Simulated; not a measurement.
The calculation's input:

```
crystal:
  periodic: [false, false, false]
  atoms:
    - { symbol: Ge, position_ang: [0.268826, 0.024909, 0.128235] }
    - { symbol: Ge, position_ang: [0.1879, 0.004132, 2.532878] }
    - { symbol: H, position_ang: [-1.171236, -0.509479, 3.068677] }
    - { symbol: H, position_ang: [1.266384, -0.927963, 3.120775] }
    - { symbol: H, position_ang: [0.397941, 1.41222, 3.120019] }
    - { symbol: H, position_ang: [1.766267, -0.014146, -0.26594] }
    - { symbol: H, position_ang: [-0.351681, 1.289033, -0.473319] }
    - { symbol: H, position_ang: [-0.37268, -1.246181, -0.45509] }
    - { symbol: O, position_ang: [-2.631962, 0.149196, 0.776363] }
    - { symbol: H, position_ang: [-2.872893, -0.666809, 0.323543] }
    - { symbol: H, position_ang: [-2.430366, -0.144613, 1.692358] }
basis:
  gaussian: { orbitals: def2-SVP }
hamiltonian:
  xc: pbe0
relax:
  f_tol: 0.03
  max_steps: 50
output:
  orbitals: {}
```

Command:

```sh
dft run input.yaml --threads 4 --pin off --max-ram 5120MiB --backend cpu --events-out ev --progress --plain --runs-dir out
```

The fields are those of the run's last geometry, not of the input's.

Theory: RKS PBE0/def2-SVP.

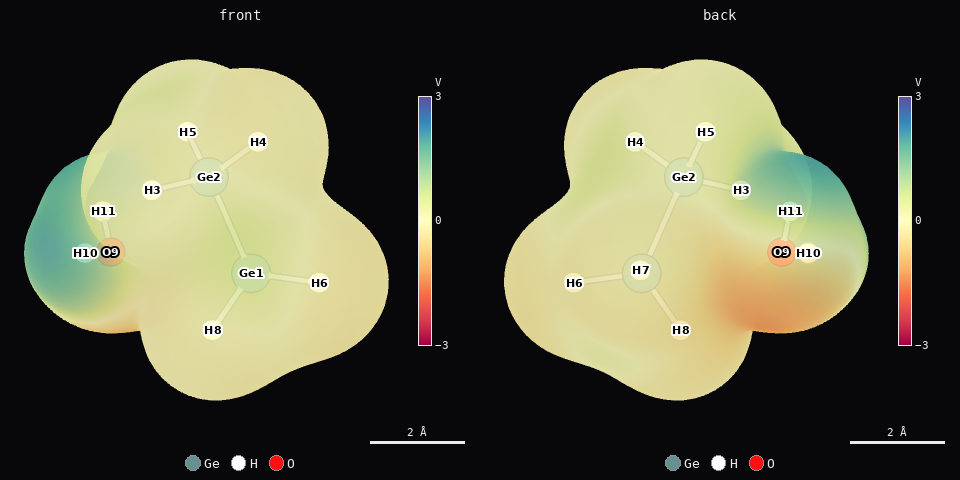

Ge$_{2}$H$_{6}$···H$_{2}$O. The electrostatic potential painted on the density surface at 0.001 e/bohr³, seen from the front and from behind; the colour scale runs from red (negative) to blue (positive).

Describe the electrostatic potential map.

The most negative region (about −1.3 V, or −30 kcal/mol for a unit charge) lies over O9, the most positive (about +2.0 V, or +46 kcal/mol for a unit charge) over H10 and H11. O9 is a likely acceptor of a hydrogen bond.

Run time: the PBE0/def2-SVP relaxation behind this (11 atoms in its input) took 48 s on 4 threads of Arm Neoverse V2, with a peak memory of 0.32 GiB. The host was shared, and the program was a development build.
